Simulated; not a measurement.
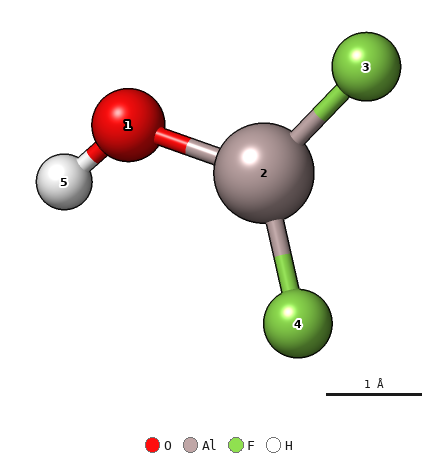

Figure 1. The structure (ball-and-stick view, seen at a tilt; atoms are numbered from 1 in the order of the input). Sticks mark near contacts. Bond lengths as drawn: Al–F 1.63 to 1.64 Å, Al–O 1.67 Å and H–O 0.96 Å.

# AlHOF2: energy and gradient calculation

System: AlHOF2, multiplicity 7.
Method: RPBEx+r2SCANc/Sapporo-TZP, UKS.

The run did not end well. The geometry comes from this level: PBE0-D4/def2-TZVP.

Input file
```yaml
crystal:
  periodic: [false, false, false]
  atoms:
    - symbol: O
      position_ang: [0.004500, 1.227000, 0.002400]
    - symbol: Al
      position_ang: [0.185700, -0.435200, 0.092100]
    - symbol: F
      position_ang: [1.487400, -1.050600, 0.862600]
    - symbol: F
      position_ang: [-0.897900, -1.471800, -0.566700]
    - symbol: H
      position_ang: [-0.729900, 1.657100, -0.431800]
basis:
  gaussian: {orbitals: Sapporo-TZP.json, fitting: {mean_field: cc-pVTZ-jkfit}}
output: {forces: true}
accuracy: high
hamiltonian:
  xc:
    text: |
      parameter a = 0.6
      exchange = (1 - a)*rpbe_x + a*exact_x
      correlation = r2scan_c
magnetization: {spin_polarized: true, initial_magnetization: 6}
```

Run on 1 thread of Arm Neoverse V1, 24 GiB of memory available, shared host.

Launched with:
```bash
dft run job.yaml --threads 1 --pin off --max-ram 2610MiB --events-out events.jsonl --progress --plain --runs-dir runs
```

Log
```
Functional definition: unnamed
  parameter a = 0.6
  exchange = (1 - a)*rpbe_x + a*exact_x
  correlation = r2scan_c
388 factors; integrals over basis functions are off by at most 5.4e-1 eV
mean field evaluation 1: about -14066.9649 eV, gradient 1.6e1 eV
mean field evaluation 2: about -14067.1907 eV, gradient 2.4e1 eV
mean field evaluation 4: about -14069.5636 eV, gradient 6.3e0 eV
mean field evaluation 8: about -14069.6676 eV, gradient 3.5e0 eV
mean field evaluation 16: about -14070.9614 eV, gradient 3.5e-1 eV
mean field evaluation 32: about -14071.1231 eV, gradient 9.7e-3 eV
```

Outcome

```json
{"quantity": "outcome", "value": "stopped at the time limit"}
{"quantity": "wall time", "value": "90 s"}
{"quantity": "peak memory", "value": "0.42 GiB"}
```

What went wrong

Some settings of this run were drawn to be unusual or wrong (multiplicity set to 7 (from 1)). The run was cut off by its time limit, so the output is incomplete.
